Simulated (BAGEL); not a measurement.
# doublet CH5AlFN+ at 5 levels

We compute a comparison of 5 runs (UHF/STO-3G, UHF/3-21G, ROHF/6-31G*, UHF/6-31G*, ROHF/def2-SVP) of doublet CH5AlFN+. 

The calculation is run with BAGEL 1.2.2.

1 further run of the same task is left out (set aside as unsound or not needed).

## 1. Starting point

CH5AlFN+: 9 atoms, total charge +1, spin state doublet. As SMILES of the parent species, `C[NH][AlH][F]`. The coordinates come from a PBE0-D4/def2-TZVP relaxation. This is one conformer, not always the lowest. That shape belongs to the parent species and isn't relaxed for this state.

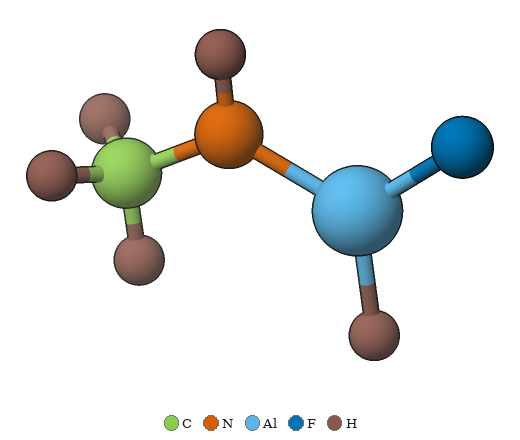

The structure, seen from a chosen angle (carbon green, nitrogen orange, aluminium blue, fluorine blue, hydrogen brown).

## 2. A single-point energy at UHF/STO-3G (density fitting with qzvpp-jkfit) (run 1)

Input file input.json:

```json
{ "bagel" : [

{
  "title" : "molecule",
  "basis" : "sto-3g",
  "df_basis" : "qzvpp-jkfit",
  "angstrom" : true,
  "geometry" : [
    { "atom" : "C", "xyz" : [   -0.498500,    0.834500,   -0.836100 ] },
    { "atom" : "N", "xyz" : [   -0.009500,   -0.442400,   -0.359300 ] },
    { "atom" : "Al", "xyz" : [    0.650300,   -0.801700,    1.230200 ] },
    { "atom" : "F", "xyz" : [    1.143100,   -2.349500,    1.529300 ] },
    { "atom" : "H", "xyz" : [   -1.557500,    0.796500,   -1.116400 ] },
    { "atom" : "H", "xyz" : [   -0.401400,    1.589000,   -0.050800 ] },
    { "atom" : "H", "xyz" : [    0.064700,    1.198400,   -1.703100 ] },
    { "atom" : "H", "xyz" : [   -0.081000,   -1.165900,   -1.058800 ] },
    { "atom" : "H", "xyz" : [    0.778300,    0.294800,    2.347800 ] }
  ]
},
{ "title" : "uhf", "charge" : 1, "nopen" : 1 },
{ "title" : "print", "file" : "orbitals.molden", "orbitals" : true }

]}
```

Command:

```bash
$ BAGEL_NUM_THREADS=1 BAGEL input.json > input.out
```

Log:

```text
* using 1 threads per process

  ===============================================================
  ===============================================================

  *** Geometry ***

  { "atom" : "C", "xyz" : [     -0.942028,      1.576976,     -1.580000 ] },
  { "atom" : "N", "xyz" : [     -0.017952,     -0.836015,     -0.678979 ] },
  { "atom" : "Al", "xyz" : [      1.228889,     -1.514993,      2.324741 ] },
  { "atom" : "F", "xyz" : [      2.160146,     -4.439912,      2.889958 ] },
  { "atom" : "H", "xyz" : [     -2.943248,      1.505167,     -2.109690 ] },
  { "atom" : "H", "xyz" : [     -0.758536,      3.002775,     -0.095998 ] },
  { "atom" : "H", "xyz" : [      0.122265,      2.264648,     -3.218393 ] },
  { "atom" : "H", "xyz" : [     -0.153068,     -2.203232,     -2.000842 ] },
  { "atom" : "H", "xyz" : [      1.470774,      0.557091,      4.436699 ] },

  Number of auxiliary basis functions:      447

  Since a DF basis is specified, we compute 2- and 3-index integrals:
    o Being stored without compression. Storage requirement is 0.003 GB

  Number of basis functions:       29
  Number of electrons      :       40

    * METHOD: MOLECULE                             0.14

  *** Open-shell HF ***

  === Nuclear Repulsion ===
   155.7231242764

      * DIIS with orbital gradients will be used.

  === UHF iteration (sto-3g) ===
      0       -430.85895278          0.03729340           0.03
      1       -430.98119686          0.01173743           0.03
      2       -430.99336264          0.00400714           0.03
      3       -430.99505837          0.00144488           0.04
      4       -430.99561182          0.00025520           0.03
      5       -430.99565056          0.00005513           0.03
      6       -430.99565712          0.00001217           0.03
      7       -430.99565860          0.00000490           0.03
      8       -430.99565922          0.00000153           0.03
      9       -430.99565935          0.00000052           0.04
     10       -430.99565939          0.00000022           0.03
     11       -430.99565939          0.00000010           0.03
     12       -430.99565939          0.00000007           0.04
     13       -430.99565940          0.00000004           0.03
     14       -430.99565940          0.00000001           0.03
    * SCF iteration converged.

    * S^2 (UHF) is 0.7611

    * Permanent dipole moment:
           (    0.753190,    -0.932959,     1.449853) a.u.

    * METHOD: UHF                                  0.60

    * METHOD: PRINT                                0.00

  ===============================================================
```

It took 0.91 s on 1 thread of Arm Neoverse V2, shared host; peak memory 0.081 GiB.

## 3. A single-point energy at UHF/3-21G (density fitting with qzvpp-jkfit) (run 2)

Input file input.json:

```json
{ "bagel": [

{
  "title": "molecule",
  "basis": "3-21g",
  "df_basis": "qzvpp-jkfit",
  "angstrom": true,
  "geometry": [
    { "atom": "C", "xyz": [   -0.498500,    0.834500,   -0.836100 ] },
    { "atom": "N", "xyz": [   -0.009500,   -0.442400,   -0.359300 ] },
    { "atom": "Al", "xyz": [    0.650300,   -0.801700,    1.230200 ] },
    { "atom": "F", "xyz": [    1.143100,   -2.349500,    1.529300 ] },
    { "atom": "H", "xyz": [   -1.557500,    0.796500,   -1.116400 ] },
    { "atom": "H", "xyz": [   -0.401400,    1.589000,   -0.050800 ] },
    { "atom": "H", "xyz": [    0.064700,    1.198400,   -1.703100 ] },
    { "atom": "H", "xyz": [   -0.081000,   -1.165900,   -1.058800 ] },
    { "atom": "H", "xyz": [    0.778300,    0.294800,    2.347800 ] }
  ]
},
{ "title": "uhf", "charge": 1, "nopen": 1 },
{ "title": "print", "file": "orbitals.molden", "orbitals": true }

]}
```

Command:

```bash
$ BAGEL_NUM_THREADS=1 BAGEL input.json > input.out
```

Log:

```text
* using 1 threads per process

  ===============================================================
  ===============================================================

  *** Geometry ***

  { "atom" : "C", "xyz" : [     -0.942028,      1.576976,     -1.580000 ] },
  { "atom" : "N", "xyz" : [     -0.017952,     -0.836015,     -0.678979 ] },
  { "atom" : "Al", "xyz" : [      1.228889,     -1.514993,      2.324741 ] },
  { "atom" : "F", "xyz" : [      2.160146,     -4.439912,      2.889958 ] },
  { "atom" : "H", "xyz" : [     -2.943248,      1.505167,     -2.109690 ] },
  { "atom" : "H", "xyz" : [     -0.758536,      3.002775,     -0.095998 ] },
  { "atom" : "H", "xyz" : [      0.122265,      2.264648,     -3.218393 ] },
  { "atom" : "H", "xyz" : [     -0.153068,     -2.203232,     -2.000842 ] },
  { "atom" : "H", "xyz" : [      1.470774,      0.557091,      4.436699 ] },

  Number of auxiliary basis functions:      447

  Since a DF basis is specified, we compute 2- and 3-index integrals:
    o Being stored without compression. Storage requirement is 0.009 GB

  Number of basis functions:       50
  Number of electrons      :       40

    * METHOD: MOLECULE                             0.14

  *** Open-shell HF ***

  === Nuclear Repulsion ===
   155.7231242764

      * DIIS with orbital gradients will be used.

  === UHF iteration (3-21g) ===
      0       -433.83846126          0.05006567           0.07
      1       -433.96004862          0.03056649           0.07
      2       -433.99279449          0.01786918           0.07
      3       -434.00769062          0.00268051           0.07
      4       -434.00984812          0.00089762           0.07
      5       -434.01010986          0.00027866           0.06
      6       -434.01013246          0.00005503           0.07
      7       -434.01013636          0.00001177           0.07
      8       -434.01013760          0.00000429           0.07
      9       -434.01013784          0.00000223           0.07
     10       -434.01013789          0.00000103           0.07
     11       -434.01013790          0.00000026           0.07
     12       -434.01013790          0.00000008           0.06
     13       -434.01013790          0.00000003           0.07
     14       -434.01013790          0.00000002           0.07
     15       -434.01013790          0.00000001           0.07
    * SCF iteration converged.

    * S^2 (UHF) is 0.7600

    * Permanent dipole moment:
           (    1.024281,    -1.485116,     1.821875) a.u.

    * METHOD: UHF                                  1.16

    * METHOD: PRINT                                0.00

  ===============================================================
```

Wall time 1.5 s (1 thread of Arm Neoverse V2, shared host); peak memory 0.081 GiB.

Runs 3 to 4 aren't shown in full; the table further down has their settings and results.

## 4. The energy at ROHF/def2-SVP (density fitting with qzvpp-jkfit) (run 5)

input.json, as its differences from that of step 3:

```diff
@@ -4,5 +4,5 @@
   "title": "molecule",
-  "basis": "3-21g",
+  "basis": "svp",
   "df_basis": "qzvpp-jkfit",
-  "angstrom": true,
+  "angstrom": "true",
   "geometry": [
@@ -19,4 +19,4 @@
 },
-{ "title": "uhf", "charge": 1, "nopen": 1 },
-{ "title": "print", "file": "orbitals.molden", "orbitals": true }
+{ "title": "rohf", "charge": 1, "nopen": 1 },
+{ "title": "print", "file": "orbitals.molden", "orbitals": "true" }
```

Command:

```bash
$ BAGEL_NUM_THREADS=1 BAGEL input.json > input.out
```

Log:

```text
* using 1 threads per process

  ===============================================================
  ===============================================================

  *** Geometry ***

  { "atom" : "C", "xyz" : [     -0.942028,      1.576976,     -1.580000 ] },
  { "atom" : "N", "xyz" : [     -0.017952,     -0.836015,     -0.678979 ] },
  { "atom" : "Al", "xyz" : [      1.228889,     -1.514993,      2.324741 ] },
  { "atom" : "F", "xyz" : [      2.160146,     -4.439912,      2.889958 ] },
  { "atom" : "H", "xyz" : [     -2.943248,      1.505167,     -2.109690 ] },
  { "atom" : "H", "xyz" : [     -0.758536,      3.002775,     -0.095998 ] },
  { "atom" : "H", "xyz" : [      0.122265,      2.264648,     -3.218393 ] },
  { "atom" : "H", "xyz" : [     -0.153068,     -2.203232,     -2.000842 ] },
  { "atom" : "H", "xyz" : [      1.470774,      0.557091,      4.436699 ] },

  Number of auxiliary basis functions:      447

  Since a DF basis is specified, we compute 2- and 3-index integrals:
    o Being stored without compression. Storage requirement is 0.026 GB

  Number of basis functions:       85
  Number of electrons      :       40

    * METHOD: MOLECULE                             0.19

  *** Open-shell HF ***

  === Nuclear Repulsion ===
   155.7231242764

      * DIIS with orbital gradients will be used.

  === ROHF iteration (svp) ===
      0       -435.94010144          0.03405015           0.12
      1       -436.07974725          0.02192780           0.12
      2       -436.12467465          0.01346256           0.12
      3       -436.15103787          0.00201723           0.12
      4       -436.15328789          0.00074425           0.12
      5       -436.15383776          0.00026660           0.12
      6       -436.15396383          0.00004541           0.12
      7       -436.15398907          0.00002037           0.12
      8       -436.15399279          0.00000764           0.13
      9       -436.15399281          0.00000193           0.12
     10       -436.15399301          0.00000090           0.12
     11       -436.15399314          0.00000039           0.12
     12       -436.15399314          0.00000011           0.12
     13       -436.15399318          0.00000005           0.12
     14       -436.15399319          0.00000004           0.13
     15       -436.15399319          0.00000002           0.13
     16       -436.15399319          0.00000001           0.13
     17       -436.15399319          0.00000000           0.13
    * SCF iteration converged.

    * S^2 (ROHF) is 0.7500

    * Permanent dipole moment:
           (    1.018834,    -1.433189,     1.842945) a.u.

    * METHOD: ROHF                                 2.40

    * METHOD: PRINT                                0.01

  ===============================================================
```

Run time: 2.8 s. Hardware: 1 thread of Arm Neoverse V2, shared host; peak memory 0.11 GiB.

## 5. All runs side by side

| run | level | energy (Eh) | ⟨S²⟩ | wall time |
| --- | --- | --- | --- | --- |
| 1 | UHF/STO-3G (density fitting with qzvpp-jkfit) | -430.995659 | 0.761 | 0.91 s |
| 2 | UHF/3-21G (density fitting with qzvpp-jkfit) | -434.010138 | 0.760 | 1.5 s |
| 3 | ROHF/6-31G* (density fitting with qzvpp-jkfit, spherical functions) | -436.362924 | 0.750 | 2.3 s |
| 4 | UHF/6-31G* (density fitting with qzvpp-jkfit, spherical functions) | -436.367857 | 0.761 | 2.3 s |
| 5 | ROHF/def2-SVP (density fitting with qzvpp-jkfit) | -436.153993 | 0.750 | 2.8 s |

## 6. What came out

```
           quantity          value
run 5: total energy  -436.15399 Eh
        run 5: ⟨S²⟩          0.750
```

What this shows: In run 1 the basis is minimal, so the values are rough. All runs together took 9.7 s, the longest 2.8 s.
